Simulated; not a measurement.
## Geometry relaxation, with input and output: LiCu (part 1 of 2)

LiCu (4 atoms in the cell), computed with DFT, RPBE, plane waves, PAW, no spin polarisation.

The structure was made by swapping elements on the sites of another compound; it need not be a known phase.

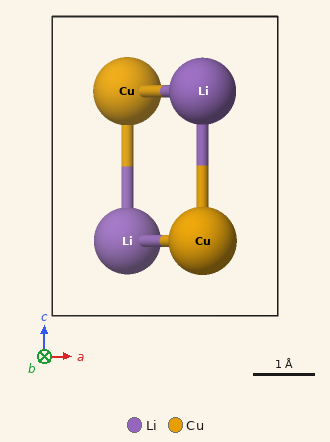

Figure 1. The input geometry (ball-and-stick view of the cell of the calculation, along the b axis).

Key numbers:

```json
{"quantity": "outcome", "value": "converged"}
{"quantity": "space group (tolerance 0.01 Å)", "value": "P6₃/mmc (194)"}
{"quantity": "electrons treated", "value": "44"}
{"quantity": "free energy", "value": "−13669.7565 eV"}
{"quantity": "Fermi energy", "value": "4.038 eV"}
{"quantity": "gap on the k-point mesh", "value": "none (metallic)"}
{"quantity": "pressure", "value": "−0.01 GPa"}
{"quantity": "final volume", "value": "85.27 Å³"}
{"quantity": "largest force (length of the vector) at the end", "value": "under 0.001 eV/Å"}
{"quantity": "final cell", "value": "a = 4.406 Å, b = 4.406 Å, c = 5.073 Å, α = 90.00°, β = 90.00°, γ = 120.00°"}
{"quantity": "hardware", "value": "1 thread of Intel Xeon (Granite Rapids), 192 GiB of memory available, shared host"}
{"quantity": "wall time", "value": "35 s"}
{"quantity": "peak memory", "value": "0.54 GiB"}
```

Settings chosen away from the usual ones: hamiltonian.xc set to rpbe (from pbe); basis.ecutwfc removed.

Input:
```yaml
crystal:
  lattice:
    - [4.295572936, 0.0, 0.0]
    - [-2.147786468, 3.7200752863, 0.0]
    - [0.0, 0.0, 4.9287770234]
  atoms:
    - { symbol: Li, position: [0.3333333333, 0.6666666667, 0.25] }
    - { symbol: Li, position: [0.6666666667, 0.3333333333, 0.75] }
    - { symbol: Cu, position: [0.3333333333, 0.6666666667, 0.75] }
    - { symbol: Cu, position: [0.6666666667, 0.3333333333, 0.25] }
kpoints:
  mp_grid: { grid: [12, 12, 10] }
hamiltonian:
  xc: rpbe
scf:
  occupations: { method: gaussian, width: 0.1 }
output:
  forces: true
  eigenvalues: true
  stress: true
relax:
  adjacent_minimum: "off"
  f_tol: 0.01
  max_steps: 80
  cell: { stress_tol: 0.05 }
```

Launch command:
```bash
dft run input.yaml --threads 1 --pin off --max-ram 2560MiB --backend cpu --events-out ev --progress --plain --runs-dir out
```

Output:
```
Engine: dft, x86_64-unknown-linux-gnu
Pseudopotentials: kind: paw
Pseudopotential: Li, paw, valence charge 3, recommended cutoff 420 eV (normal), Li.paw
Pseudopotential: Cu, paw, valence charge 19, recommended cutoff 420 eV (normal), Cu.paw
Functional definition: RPBE
  parameter kappa = 0.804
  parameter beta = 0.06672455060314922
  exchange = rpbe_x(kappa = kappa, mu = beta*pi^2/3)
  correlation = pbe_c(beta = beta)
Crystal: 4 atoms, lattice volume = 78.761 Å³
Basis set: ecut = 420 eV, 1511 PW (Γ), exchange–correlation on 60×60×72 points (8 copies of the dense FFT grid, shifted against one another)
Bands: 27, of which v1, the nominal top of the filled ones, is band 22 counted from 1 (21 counted from 0)
Symmetry: 24 space group operations
Space group: P63/mmc (ITA 194), of the structure as read, at distance tolerance 4.3e-5 Å
k-points: 114 of 1440
Non-local potential: Li, projectors of the file, l = 0: 3, l = 1: 2, l = 2: 1
Non-local potential: Cu, projectors of the file, l = 0: 3, l = 1: 2, l = 2: 3, l = 3: 1
PAW form: soft (Blöchl's): semilocal exchange-correlation on the pseudo side does not see the compensation charge
PAW frozen core: Cu, regenerated for the run's functional, and the local potential with it (the file was generated under x = pbe(κ = 0.804, μ = 0.2195149727645171), c = pbe(β = 0.06672455060314922))
PAW one-centre angular grid: Li, 110 points (default); XC on 64 Gauss nodes
PAW one-centre angular grid: Cu, 590 points (default); XC on 64 Gauss nodes
Initial density: superposition of atomic densities (neutral atoms: chi_scale 0, normalization atom), corrected by the library's trained network
Initial wavefunctions: pseudopotential atomic-orbital guess
Functional: x = rpbe, c = pbe(β = 0.06672455060314922)
SCF iter   1: F=—  HF=-13669.741876 eV  |F-HF|=—  |Δ(HF+E_count)|=         —  Δρ=1.11e-2  dr2=7.58e-2  ethr=1.77e-3  ⟨swp⟩=5.4  Hψ=11462  notcnv=0
preconditioner: auto → Kerker (q_TF=auto, 2.476 Å⁻¹)  [metal: Δε(μ)=0.064 eV  Ē_g=5.683 eV  σ=0.100 eV  W_gap=0.34  n_scr=20 (ndim 8)  ℏωp=20.5 eV  f_vac=0.090  D(μ)=0.43/eV (n_scr^D=0)]
SCF iter   2: F=—  HF=-13669.739021 eV  |F-HF|=—  |Δ(HF+E_count)|=   2.86e-3  Δρ=8.98e-3  dr2=3.04e-2  ethr=1.72e-4  ⟨swp⟩=2.0  Hψ=5759  notcnv=0  defer=89
SCF iter   3: F=—  HF=-13669.729021 eV  |F-HF|=—  |Δ(HF+E_count)|=   1.00e-2  Δρ=2.04e-3  dr2=5.78e-3  ethr=6.90e-5  ⟨swp⟩=2.0  Hψ=4731  notcnv=0  defer=89
SCF iter   4: F=—  HF=-13669.728166 eV  |F-HF|=—  |Δ(HF+E_count)|=   8.55e-4  Δρ=9.47e-4  dr2=8.38e-4  ethr=1.31e-5  ⟨swp⟩=2.1  Hψ=3920  notcnv=0  defer=87
SCF iter   5: F=—  HF=-13669.728524 eV  |F-HF|=—  |Δ(HF+E_count)|=   3.58e-4  Δρ=3.57e-4  dr2=2.32e-4  ethr=1.91e-6  ⟨swp⟩=2.0  Hψ=4524  notcnv=0  defer=84
SCF iter   6: F=—  HF=-13669.728593 eV  |F-HF|=—  |Δ(HF+E_count)|=   6.82e-5  Δρ=2.53e-4  dr2=5.25e-5  ethr=5.28e-7  ⟨swp⟩=2.0  Hψ=4099  notcnv=0  defer=84
SCF iter   7: F=—  HF=-13669.728685 eV  |F-HF|=—  |Δ(HF+E_count)|=   9.19e-5  Δρ=8.14e-5  dr2=5.80e-6  ethr=1.19e-7  ⟨swp⟩=2.0  Hψ=4347  notcnv=0  defer=84
SCF iter   8: F=—  HF=-13669.728687 eV  |F-HF|=—  |Δ(HF+E_count)|=   2.22e-6  Δρ=2.09e-5  dr2=4.34e-7  ethr=1.32e-8  ⟨swp⟩=2.0  Hψ=4292  notcnv=0  defer=84
SCF iter   9: F=-13669.728687 eV  HF=-13669.728687 eV  |F-HF|=1.96e-9  |Δ(HF+E_count)|=   1.20e-7  Δρ=3.72e-6  dr2=1.03e-8  ethr=2.27e-10  ⟨swp⟩=6.9  Hψ=12488  notcnv=0
SCF 1 converged in 9 iterations: F = -13669.728687 eV  dr2 = 1.03e-8
  greatest PAW one-centre occupation: 1.000 electrons in one spin orbital (limit 2), on the Cu atom at site 3 (counted from 0), in its partial waves of l = 0
relax step   1: F+E_penalty+E_count = -13669.72868696 eV  Δ(F+E_penalty+E_count) = +0.000e0 eV  max|allowed force component| = 5.782e-17 eV/Å  Δτ_max = 0.0000 Å  P = +1.452 GPa  Ω = 78.761 Å³  (9 SCF iters, dr2 threshold 1.00e-7 eV, accepted)
Crystal: 4 atoms, lattice volume = 81.216 Å³
Basis set: ecut = 420 eV, 1571 PW (Γ), exchange–correlation on 60×60×72 points (8 copies of the dense FFT grid, shifted against one another)
Initial density: handed on by an earlier stage of this run
Initial wavefunctions: those handed on with the density
iter 1 solved again at ethr=3.76e-5 eV; its pass at ethr=3.10e-3 eV (dr2=1.65e-2 eV) is discarded
SCF iter   1: F=—  HF=-13669.749398 eV  |F-HF|=—  |Δ(HF+E_count)|=         —  Δρ=4.78e-3  dr2=1.66e-2  ethr=3.76e-5  ⟨swp⟩=1.0  Hψ=14459  notcnv=0
preconditioner: auto → Kerker (q_TF=auto, 2.463 Å⁻¹)  [metal: Δε(μ)=0.054 eV  Ē_g=5.508 eV  σ=0.100 eV  W_gap=0.29  n_scr=20 (ndim 8)  ℏωp=20.2 eV  f_vac=0.112  D(μ)=0.40/eV (n_scr^D=0)]
SCF iter   2: F=—  HF=-13669.748315 eV  |F-HF|=—  |Δ(HF+E_count)|=   1.08e-3  Δρ=4.08e-3  dr2=5.64e-3  ethr=3.76e-5  ⟨swp⟩=2.0  Hψ=4434  notcnv=0
SCF iter   3: F=—  HF=-13669.746346 eV  |F-HF|=—  |Δ(HF+E_count)|=   1.97e-3  Δρ=9.10e-4  dr2=1.10e-3  ethr=1.28e-5  ⟨swp⟩=2.0  Hψ=4357  notcnv=0
SCF iter   4: F=—  HF=-13669.746075 eV  |F-HF|=—  |Δ(HF+E_count)|=   2.71e-4  Δρ=4.60e-4  dr2=9.56e-5  ethr=2.49e-6  ⟨swp⟩=2.1  Hψ=4651  notcnv=0
SCF iter   5: F=—  HF=-13669.746170 eV  |F-HF|=—  |Δ(HF+E_count)|=   9.50e-5  Δρ=9.93e-5  dr2=1.62e-5  ethr=2.17e-7  ⟨swp⟩=2.0  Hψ=4495  notcnv=0
SCF iter   6: F=—  HF=-13669.746169 eV  |F-HF|=—  |Δ(HF+E_count)|=   1.08e-6  Δρ=5.05e-5  dr2=3.22e-6  ethr=3.69e-8  ⟨swp⟩=2.2  Hψ=3907  notcnv=0
SCF iter   7: F=—  HF=-13669.746169 eV  |F-HF|=—  |Δ(HF+E_count)|=   7.90e-7  Δρ=2.65e-5  dr2=6.76e-7  ethr=7.31e-9  ⟨swp⟩=2.0  Hψ=4342  notcnv=0
SCF iter   8: F=-13669.746170 eV  HF=-13669.746169 eV  |F-HF|=3.24e-8  |Δ(HF+E_count)|=   1.14e-7  Δρ=4.83e-6  dr2=4.57e-8  ethr=9.09e-10  ⟨swp⟩=5.6  Hψ=10969  notcnv=0
SCF 2 converged in 8 iterations: F = -13669.746170 eV  dr2 = 4.57e-8
relax step   2: F+E_penalty+E_count = -13669.74616952 eV  Δ(F+E_penalty+E_count) = -1.748e-2 eV  max|allowed force component| = 9.714e-17 eV/Å  Δτ_max = 0.0000 Å  P = +0.831 GPa  Ω = 81.216 Å³  energy of the carried Pulay correction = -4.870e-4 eV  (8 SCF iters, dr2 threshold 4.00e-7 eV, accepted)
Crystal: 4 atoms, lattice volume = 84.857 Å³
Basis set: ecut = 420 eV, 1667 PW (Γ), exchange–correlation on 60×60×72 points (8 copies of the dense FFT grid, shifted against one another)
iter 1 solved again at ethr=7.31e-5 eV; its pass at ethr=3.10e-3 eV (dr2=3.22e-2 eV) is discarded
SCF iter   1: F=—  HF=-13669.761983 eV  |F-HF|=—  |Δ(HF+E_count)|=         —  Δρ=6.49e-3  dr2=3.25e-2  ethr=7.31e-5  ⟨swp⟩=1.0  Hψ=14658  notcnv=0
preconditioner: auto → Kerker (q_TF=auto, 2.445 Å⁻¹)  [metal: Δε(μ)=0.074 eV  Ē_g=5.391 eV  σ=0.100 eV  W_gap=0.40  n_scr=20 (ndim 8)  ℏωp=19.7 eV  f_vac=0.122  D(μ)=0.36/eV (n_scr^D=0)]
SCF iter   2: F=—  HF=-13669.759859 eV  |F-HF|=—  |Δ(HF+E_count)|=   2.12e-3  Δρ=5.59e-3  dr2=1.11e-2  ethr=7.31e-5  ⟨swp⟩=2.0  Hψ=4949  notcnv=0
SCF iter   3: F=—  HF=-13669.755993 eV  |F-HF|=—  |Δ(HF+E_count)|=   3.87e-3  Δρ=1.25e-3  dr2=2.21e-3  ethr=2.52e-5  ⟨swp⟩=2.0  Hψ=4894  notcnv=0
SCF iter   4: F=—  HF=-13669.755428 eV  |F-HF|=—  |Δ(HF+E_count)|=   5.65e-4  Δρ=6.04e-4  dr2=1.76e-4  ethr=5.03e-6  ⟨swp⟩=2.1  Hψ=4493  notcnv=0
SCF iter   5: F=—  HF=-13669.755575 eV  |F-HF|=—  |Δ(HF+E_count)|=   1.47e-4  Δρ=1.54e-4  dr2=3.98e-5  ethr=4.00e-7  ⟨swp⟩=2.0  Hψ=4364  notcnv=0
SCF iter   6: F=—  HF=-13669.755568 eV  |F-HF|=—  |Δ(HF+E_count)|=   6.74e-6  Δρ=7.95e-5  dr2=7.99e-6  ethr=9.04e-8  ⟨swp⟩=2.6  Hψ=4797  notcnv=0
SCF iter   7: F=—  HF=-13669.755569 eV  |F-HF|=—  |Δ(HF+E_count)|=   1.45e-6  Δρ=3.36e-5  dr2=1.30e-6  ethr=1.82e-8  ⟨swp⟩=2.0  Hψ=4309  notcnv=0
SCF iter   8: F=-13669.755570 eV  HF=-13669.755570 eV  |F-HF|=6.96e-8  |Δ(HF+E_count)|=   3.37e-7  Δρ=9.10e-6  dr2=1.52e-7  ethr=9.09e-10  ⟨swp⟩=6.4  Hψ=12630  notcnv=0
SCF 3 converged in 8 iterations: F = -13669.755570 eV  dr2 = 1.52e-7
relax step   3: F+E_penalty+E_count = -13669.75556989 eV  Δ(F+E_penalty+E_count) = -9.400e-3 eV  max|allowed force component| = 9.946e-17 eV/Å  Δτ_max = 0.0000 Å  P = +0.083 GPa  Ω = 84.857 Å³  energy of the carried Pulay correction = -1.181e-3 eV  (8 SCF iters, dr2 threshold 4.00e-7 eV, accepted)
Crystal: 4 atoms, lattice volume = 85.267 Å³
iter 1 solved again at ethr=1.02e-6 eV; its pass at ethr=3.10e-3 eV (dr2=4.51e-4 eV) is discarded
SCF iter   1: F=—  HF=-13669.755612 eV  |F-HF|=—  |Δ(HF+E_count)|=         —  Δρ=7.12e-4  dr2=3.88e-4  ethr=1.02e-6  ⟨swp⟩=2.0  Hψ=13131  notcnv=0
preconditioner: auto → Kerker (q_TF=auto, 2.443 Å⁻¹)  [metal: Δε(μ)=0.067 eV  Ē_g=5.289 eV  σ=0.100 eV  W_gap=0.36  n_scr=20 (ndim 8)  ℏωp=19.7 eV  f_vac=0.122  D(μ)=0.38/eV (n_scr^D=0)]
SCF iter   2: F=—  HF=-13669.755590 eV  |F-HF|=—  |Δ(HF+E_count)|=   2.16e-5  Δρ=6.05e-4  dr2=1.32e-4  ethr=8.83e-7  ⟨swp⟩=2.0  Hψ=4492  notcnv=0
SCF iter   3: F=—  HF=-13669.755544 eV  |F-HF|=—  |Δ(HF+E_count)|=   4.60e-5  Δρ=1.35e-4  dr2=2.58e-5  ethr=3.01e-7  ⟨swp⟩=2.0  Hψ=4356  notcnv=0
SCF iter   4: F=—  HF=-13669.755613 eV  |F-HF|=—  |Δ(HF+E_count)|=   6.89e-5  Δρ=6.37e-5  dr2=2.39e-6  ethr=5.86e-8  ⟨swp⟩=2.0  Hψ=4394  notcnv=0
SCF iter   5: F=—  HF=-13669.755614 eV  |F-HF|=—  |Δ(HF+E_count)|=   8.59e-7  Δρ=1.54e-5  dr2=3.96e-7  ethr=5.43e-9  ⟨swp⟩=2.0  Hψ=4447  notcnv=0
SCF iter   6: F=—  HF=-13669.755614 eV  |F-HF|=—  |Δ(HF+E_count)|=   5.94e-8  Δρ=8.27e-6  dr2=9.29e-8  ethr=9.01e-10  ⟨swp⟩=2.2  Hψ=4675  notcnv=0
SCF iter   7: F=-13669.755614 eV  HF=-13669.755614 eV  |F-HF|=2.10e-9  |Δ(HF+E_count)|=   5.23e-8  Δρ=3.98e-6  dr2=2.05e-8  ethr=9.56e-11  ⟨swp⟩=4.0  Hψ=10125  notcnv=0
SCF 4 converged in 7 iterations: F = -13669.755614 eV  dr2 = 2.05e-8
relax step   4: F+E_penalty+E_count = -13669.75561390 eV  Δ(F+E_penalty+E_count) = -4.401e-5 eV  max|allowed force component| = 7.401e-17 eV/Å  Δτ_max = 0.0000 Å  P = +0.005 GPa  Ω = 85.267 Å³  energy of the carried Pulay correction = -1.257e-3 eV  (7 SCF iters, dr2 threshold 4.20e-8 eV, accepted)
Initial wavefunctions: pseudopotential atomic-orbital guess (no wavefunctions were taken with the density)
iter 1 solved again at ethr=3.52e-7 eV; its pass at ethr=3.10e-3 eV (dr2=1.55e-4 eV) is discarded
```
